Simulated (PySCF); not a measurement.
**EPR calculation, with input and output: Ge2H4**

- system: Ge2H4, multiplicity 3
- method: UKS B3LYP, def2-TZVP-core on Ge, pcH-1 on H, non-relativistic, mean-field spin-orbit, GIAO (PySCF 2.14.0)

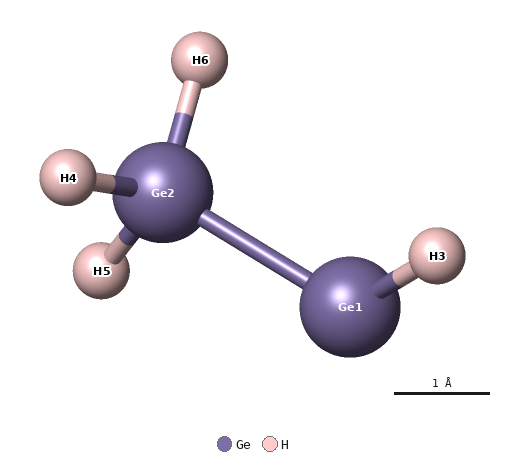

Figure 1. The structure (ball-and-stick view, seen at a tilt; atoms are numbered from 1 in the order of the input). Sticks mark near contacts.

**The input**
```
{"job": {"kind": "epr"}, "charge": 0, "multiplicity": 3}
Ge     1.373409    -0.842808     0.688556
Ge    -0.683066     0.208561    -0.047932
H      2.704699    -0.670538    -0.090205
H     -0.526819     1.742592    -0.068407
H     -1.781519    -0.184372     0.952655
H     -1.065667    -0.285438    -1.457753
```

The first line tells a small driver script what to run in PySCF; the rest is the geometry in Å.

Run on 1 CPU thread, shared host.

Launched with:
```bash
OMP_NUM_THREADS=1 python <driver script> task.json out
```

**Output**
```
UKS, coarse grid
  cycle   1  E = -4156.35703861  |g| = 1.84e+00
  cycle   2  E = -4156.32512935  |g| = 1.10e+00
  cycle   3  E = -4156.43178335  |g| = 4.68e-01
  cycle   4  E = -4156.45973243  |g| = 2.46e-02
  cycle   5  E = -4156.45989011  |g| = 1.36e-02
  cycle   6  E = -4156.45994880  |g| = 2.04e-03
  cycle   7  E = -4156.45995150  |g| = 6.58e-04
UKS, final grid
  cycle   1  E = -4156.45997917  |g| = 3.88e-04
  cycle   2  E = -4156.45997917  |g| = 4.62e-04
  cycle   3  E = -4156.45997929  |g| = 9.50e-05
  cycle   4  E = -4156.45997929  |g| = 2.69e-05
E = -4156.45997929 Eh   <S^2> = 2.0026 (exact 2.0000)
g shifts (ppm)      1          2          3
  rmc          -139       -139       -139
  gc             23        -17         19
  oz_so       -5212      11781      12591
  total       -5327      11626      12471
hyperfine (MHz)  atom isotope    a_iso     a_fc   dipolar eigenvalues
    0  73Ge    -119.59    -123.60    -25.77     -8.67     34.44
    1  73Ge     -19.22     -19.51     -7.68      3.50      4.18
    2    1H      61.66      61.55     -4.93     -1.23      6.16
    3    1H      46.02      46.00     -2.25     -0.45      2.70
    4    1H      -7.20      -7.20     -2.13     -1.42      3.55
    5    1H      46.07      46.05     -2.25     -0.45      2.69
zero-field splitting (cm-1)  D = -100.3288  E = -0.4950  (spin-spin 0.1321, spin-orbit -100.4596)
```

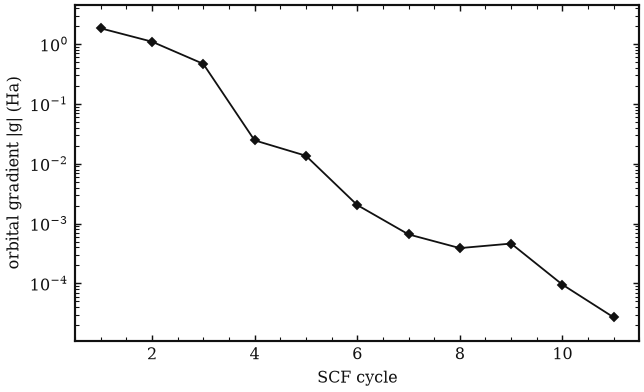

Figure 2. Convergence of the self-consistent field: orbital gradient |g| against the SCF cycle. All cycles printed in the log are drawn one after another.

**Key numbers**

- outcome: converged
- total energy: −4156.459979 hartree
- ⟨S²⟩: 2.003
- isotropic g: 2.0086
- wall time: 1.9 min
- peak memory: 0.79 GiB

Hardware: one thread of Arm Neoverse V1. The machine was shared with other jobs.
